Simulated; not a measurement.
CH₆GaN: geometry relaxation

The run: geometry relaxation of CH₆GaN, SMILES [CH3][GaH][NH2]. Method and program: B3LYP/def2-SVP, RKS.

The geometry comes from this level: PBE0-D4/def2-TZVP. Figures and captions count atoms from 1; the log counts them from 0 in places.

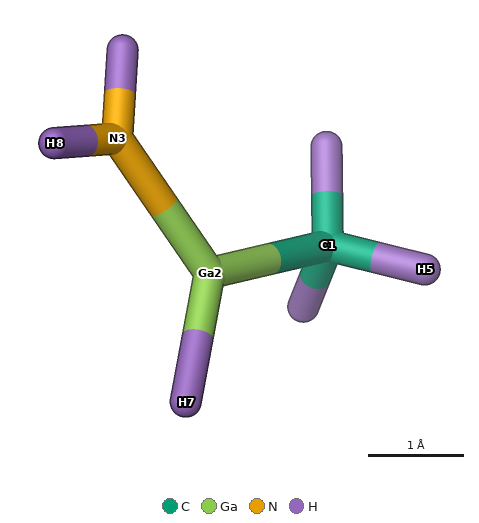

Figure 1. The starting structure (stick view, seen at a tilt; atoms are numbered from 1 in the order of the input). Sticks mark near contacts.

**Key numbers**

| quantity | value |
| --- | --- |
| outcome | converged |
| total energy | −2021.071634 hartree |
| basis functions | 90 |
| largest force | 0.002 eV/Å |
| SCF solution under orbital rotations | stable |
| dipole moment | 1.05 D |
| hardware | 1 thread of Intel Xeon @ 2.50GHz (Skylake/Cascade Lake), 128 GiB of memory available, shared host |
| wall time | 25 s |
| peak memory | 0.2 GiB |

**Input**
```yaml
crystal:
  periodic: [false, false, false]
  atoms:
    - {symbol: C, position_ang: [-0.279100, 0.944700, -1.124800]}
    - {symbol: Ga, position_ang: [0.513400, -0.531900, -0.104400]}
    - {symbol: N, position_ang: [-0.068200, -0.807600, 1.596800]}
    - {symbol: H, position_ang: [-0.756000, 0.568300, -2.033100]}
    - {symbol: H, position_ang: [0.493400, 1.652200, -1.435600]}
    - {symbol: H, position_ang: [-1.026300, 1.483500, -0.540100]}
    - {symbol: H, position_ang: [1.617900, -1.521300, -0.608700]}
    - {symbol: H, position_ang: [0.276500, -1.536600, 2.197700]}
    - {symbol: H, position_ang: [-0.771600, -0.251300, 2.052200]}
basis:
  gaussian: {orbitals: def2-SVP}
relax: {}
hamiltonian: {xc: {name: B3LYP}}
```

Run as:
```bash
dft run molecule.yaml --threads 1 --pin off --max-ram 3480MiB --events-out events.jsonl --progress --plain --runs-dir runs
```

**Log**
```
The last accepted step is kept in runs//last_step.txt (removed where the run ends without a failure and the disk answers)
Functional definition: B3LYP
  name "B3LYP"
  parameter a0 = 0.2
  parameter ax = 0.72
  parameter ac = 0.81
  exchange = (1 - a0 - ax)*slater_x + ax*b88_x + a0*exact_x
  correlation = (1 - ac)*vwn_rpa_c + ac*lyp_c
991 factors; integrals over basis functions are off by at most 2.8e-4 eV
mean field evaluation 1: about -54983.7753 eV, gradient 7.7e1 eV
mean field evaluation 2: about -54953.8240 eV, gradient 1.2e2 eV
mean field evaluation 4: about -54995.9435 eV, gradient 9.0e0 eV
mean field evaluation 8: about -54996.1492 eV, gradient 1.4e-1 eV
mean field evaluation 16: about -54996.1492 eV, gradient 3.3e-5 eV
mean field -54996.14918736 eV, -2021.0712049065 hartree, gradient 3.3e-5 eV, S^2 0.000000; 0 other end points of the search recorded, 0 dependent functions left out
the calculation of the forces begins
reference -54996.14942858 eV, -2021.0712137715 hartree; 25, 25 occupied and 65, 65 virtual orbitals, 991 factors
relax step   1: F+E_penalty+E_count = -54996.14918736 eV  Δ(F+E_penalty+E_count) = +0.000e0 eV  max|allowed force component| = 3.224e-1 eV/Å  Δτ_max = 0.0000 Å  (25 SCF iters, accepted)
these checks for a lower state are left out or cut short: starts, cluster_reference, orbital_swaps, neighbouring_geometries, increment
991 factors; integrals over basis functions are off by at most 2.8e-4 eV
mean field -54996.15968048 eV, -2021.0715905218 hartree, gradient 5.7e-5 eV, S^2 0.000000; 0 other end points of the search recorded, 0 dependent functions left out
the calculation of the forces begins
reference -54996.15992230 eV, -2021.0715994084 hartree; 25, 25 occupied and 65, 65 virtual orbitals, 991 factors
relax step   2: F+E_penalty+E_count = -54996.15968048 eV  Δ(F+E_penalty+E_count) = -1.049e-2 eV  max|allowed force component| = 8.136e-2 eV/Å  Δτ_max = 0.0168 Å  (26 SCF iters, accepted)
these checks for a lower state are left out or cut short: starts, cluster_reference, orbital_swaps, neighbouring_geometries, increment
991 factors; integrals over basis functions are off by at most 2.8e-4 eV
mean field -54996.16058750 eV, -2021.0716238540 hartree, gradient 1.4e-5 eV, S^2 0.000000; 0 other end points of the search recorded, 0 dependent functions left out
the calculation of the forces begins
reference -54996.16082954 eV, -2021.0716327488 hartree; 25, 25 occupied and 65, 65 virtual orbitals, 991 factors
relax step   3: F+E_penalty+E_count = -54996.16058750 eV  Δ(F+E_penalty+E_count) = -9.070e-4 eV  max|allowed force component| = 1.869e-2 eV/Å  Δτ_max = 0.0085 Å  (23 SCF iters, accepted)
these checks for a lower state are left out or cut short: starts, cluster_reference, orbital_swaps, neighbouring_geometries, increment
991 factors; integrals over basis functions are off by at most 2.8e-4 eV
mean field -54996.16060343 eV, -2021.0716244394 hartree, gradient 1.8e-5 eV, S^2 0.000000; 0 other end points of the search recorded, 0 dependent functions left out
the calculation of the forces begins
reference -54996.16084548 eV, -2021.0716333346 hartree; 25, 25 occupied and 65, 65 virtual orbitals, 991 factors
relax step   4: F+E_penalty+E_count = -54996.16060343 eV  Δ(F+E_penalty+E_count) = -1.593e-5 eV  max|allowed force component| = 1.054e-2 eV/Å  Δτ_max = 0.0014 Å  (19 SCF iters, accepted)
these checks for a lower state are left out or cut short: starts, cluster_reference, orbital_swaps, neighbouring_geometries, increment
991 factors; integrals over basis functions are off by at most 2.8e-4 eV
mean field evaluation 32: about -54996.1522 eV, gradient 9.7e-2 eV
mean field -54996.16060973 eV, -2021.0716246711 hartree, gradient 2.4e-5 eV, S^2 0.000000; 0 other end points of the search recorded, 0 dependent functions left out
the calculation of the forces begins
reference -54996.16085178 eV, -2021.0716335663 hartree; 25, 25 occupied and 65, 65 virtual orbitals, 991 factors
relax step   5: F+E_penalty+E_count = -54996.16060973 eV  Δ(F+E_penalty+E_count) = -6.305e-6 eV  max|allowed force component| = 1.252e-3 eV/Å  Δτ_max = 0.0019 Å  (19 SCF iters, accepted)
```

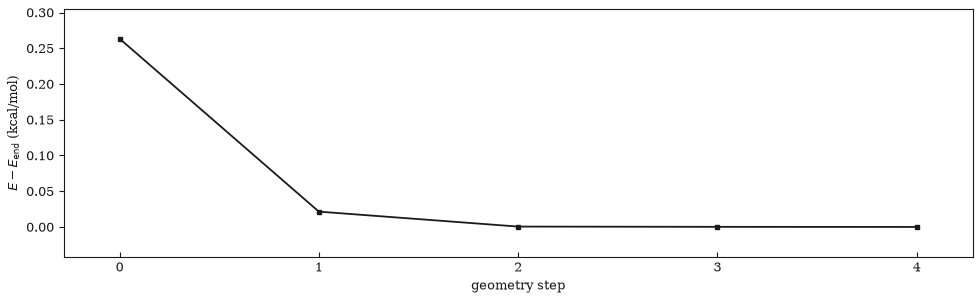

Figure 2. Progress of the relaxation, step by step (the first geometry is step 0 here and step 1 in the log).

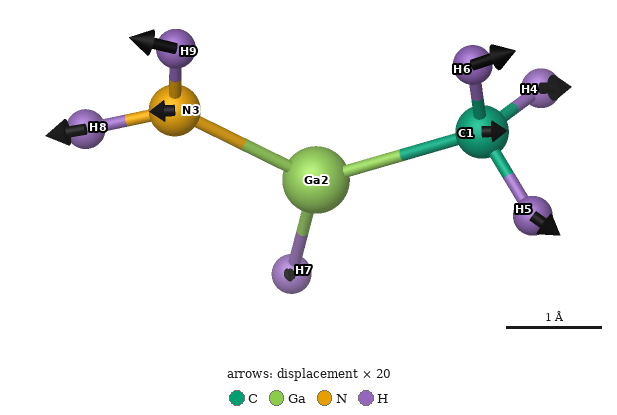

Figure 3. The starting structure with the displacements as black arrows, magnified 20 times (ball-and-stick view, seen at a tilt). The two geometries are laid on each other by the best rigid fit. The largest moves after the best rigid fit, 0.026 Å, are those of H6 and H9. Largest moves by element: H 0.026 Å, N 0.014 Å, C 0.014 Å, Ga 0.004 Å. Among the contacts that change: C1–Ga2 1.962 → 1.977 Å, C1–H4 1.093 → 1.102 Å, N3–H9 1.006 → 1.015 Å, N3–H8 1.006 → 1.015 Å. After 4 geometry steps the energy has fallen by 0.26 kcal/mol. The largest force component goes from 0.32 to 0.0013 eV/Å. (Atoms are counted from 1 in the order of the input.)

```
991 factors; integrals over basis functions are off by at most 2.8e-4 eV
mean field -54996.16060973 eV, -2021.0716246711 hartree, gradient 2.4e-5 eV, S^2 0.000000; 1 other end points of the search recorded, 0 dependent functions left out
the calculation of the forces begins
reference -54996.16085178 eV, -2021.0716335663 hartree; 25, 25 occupied and 65, 65 virtual orbitals, 991 factors
Total energy: -54996.16085178 eV, -2021.0716335663 hartree
Atom 0 at    -0.281700     0.953202    -1.135022 Å, force     0.000149    -0.000426     0.000086 eV/Å
Atom 1 at     0.512526    -0.533243    -0.100749 Å, force    -0.000781     0.000600     0.000758 eV/Å
Atom 2 at    -0.065604    -0.815743     1.607390 Å, force     0.000855    -0.001252     0.000475 eV/Å
Atom 3 at    -0.758189     0.569123    -2.051775 Å, force     0.000156     0.000354    -0.000526 eV/Å
Atom 4 at     0.501673     1.662810    -1.447681 Å, force    -0.000021     0.000180    -0.000533 eV/Å
Atom 5 at    -1.037636     1.502668    -0.553410 Å, force     0.000169    -0.000301     0.000125 eV/Å
Atom 6 at     1.620116    -1.525694    -0.607305 Å, force    -0.000163     0.000387    -0.000373 eV/Å
Atom 7 at     0.283369    -1.552244     2.212186 Å, force    -0.000706     0.000478     0.000386 eV/Å
Atom 8 at    -0.774555    -0.260878     2.076365 Å, force     0.000342    -0.000021    -0.000399 eV/Å
Dipole moment:    -0.132669     0.062148     0.162846 e Å
```

**Trajectory as extended XYZ (Å, eV, eV/Å), 5 frames, from step=1 to step=5**
```
9
Properties=species:S:1:pos:R:3:forces:R:3 step=1 energy=-54996.14919
C    -0.2791    0.9447   -1.1248    0.0448  -0.0866   0.0562
Ga    0.5134   -0.5319   -0.1044    0.0893  -0.0944  -0.0140
N    -0.0682   -0.8076    1.5968    0.1251   0.0353  -0.3224
H    -0.7560    0.5683   -2.0331   -0.1416  -0.1131  -0.2693
H     0.4934    1.6522   -1.4356    0.2323   0.2113  -0.0919
H    -1.0263    1.4835   -0.5401   -0.2295   0.1698   0.1720
H     1.6179   -1.5213   -0.6087    0.0489  -0.0458  -0.0191
H     0.2765   -1.5366    2.1977    0.1259  -0.2965   0.2735
H    -0.7716   -0.2513    2.0522   -0.2951   0.2199   0.2151
9
Properties=species:S:1:pos:R:3:forces:R:3 step=2 energy=-54996.15968
C    -0.2808    0.9504   -1.1315    0.0032  -0.0094   0.0084
Ga    0.5128   -0.5325   -0.1018    0.0433  -0.0452  -0.0087
N    -0.0660   -0.8136    1.6040    0.0252   0.0161  -0.0814
H    -0.7584    0.5690   -2.0458   -0.0373  -0.0307  -0.0696
H     0.4989    1.6599   -1.4444    0.0613   0.0551  -0.0228
H    -1.0339    1.4964   -0.5477   -0.0595   0.0459   0.0412
H     1.6200   -1.5250   -0.6065    0.0092  -0.0070  -0.0064
H     0.2817   -1.5485    2.2077    0.0188  -0.0618   0.0726
H    -0.7742   -0.2560    2.0661   -0.0643   0.0370   0.0665
9
Properties=species:S:1:pos:R:3:forces:R:3 step=3 energy=-54996.16059
C    -0.2817    0.9529   -1.1343   -0.0028   0.0041  -0.0026
Ga    0.5129   -0.5336   -0.1006    0.0044  -0.0048   0.0005
N    -0.0655   -0.8161    1.6074    0.0024   0.0077  -0.0187
H    -0.7589    0.5691   -2.0509    0.0006  -0.0004   0.0005
H     0.5013    1.6626   -1.4476    0.0003  -0.0009   0.0005
H    -1.0373    1.5026   -0.5524    0.0016  -0.0017  -0.0002
H     1.6208   -1.5258   -0.6075   -0.0020   0.0023  -0.0001
H     0.2831   -1.5523    2.2126   -0.0053   0.0012   0.0084
H    -0.7748   -0.2594    2.0734    0.0010  -0.0074   0.0117
9
Properties=species:S:1:pos:R:3:forces:R:3 step=4 energy=-54996.16060
C    -0.2817    0.9530   -1.1347   -0.0008   0.0015  -0.0006
Ga    0.5128   -0.5335   -0.1006    0.0003  -0.0012   0.0010
N    -0.0655   -0.8161    1.6076    0.0015   0.0042  -0.0105
H    -0.7586    0.5690   -2.0514    0.0010   0.0003   0.0016
H     0.5015    1.6627   -1.4478   -0.0011  -0.0013   0.0006
H    -1.0374    1.5025   -0.5528    0.0012  -0.0009  -0.0010
H     1.6206   -1.5254   -0.6079   -0.0005   0.0002   0.0003
H     0.2828   -1.5525    2.2128   -0.0030   0.0020   0.0031
H    -0.7745   -0.2598    2.0748    0.0014  -0.0049   0.0055
9
Properties=species:S:1:pos:R:3:forces:R:3 step=5 energy=-54996.16061
C    -0.2817    0.9532   -1.1350    0.0001  -0.0004   0.0001
Ga    0.5125   -0.5332   -0.1007   -0.0008   0.0006   0.0008
N    -0.0656   -0.8157    1.6074    0.0009  -0.0013   0.0005
H    -0.7582    0.5691   -2.0518    0.0002   0.0004  -0.0005
H     0.5017    1.6628   -1.4477    0.0000   0.0002  -0.0005
H    -1.0376    1.5027   -0.5534    0.0002  -0.0003   0.0001
H     1.6201   -1.5257   -0.6073   -0.0002   0.0004  -0.0004
H     0.2834   -1.5522    2.2122   -0.0007   0.0005   0.0004
H    -0.7746   -0.2609    2.0764    0.0003   0.0000  -0.0004
```

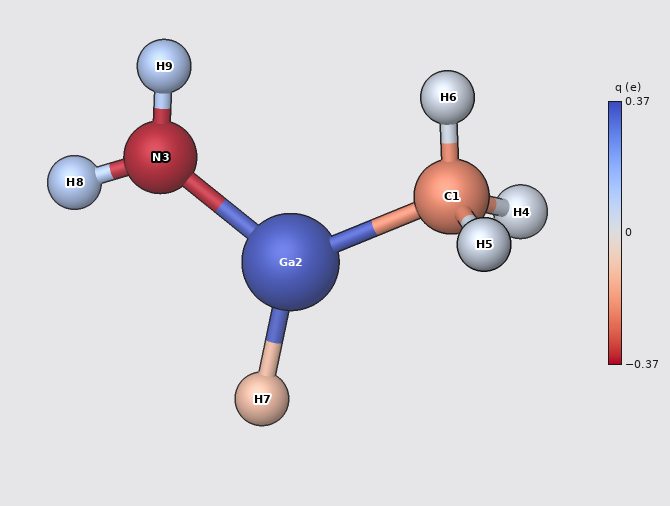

Figure 4. Mulliken charges, as the colour of each atom (ball-and-stick view, seen at a tilt; atoms are numbered from 1 in the order of the input). By element: C −0.22, Ga +0.35, N −0.36 and H −0.12 to +0.12 e.
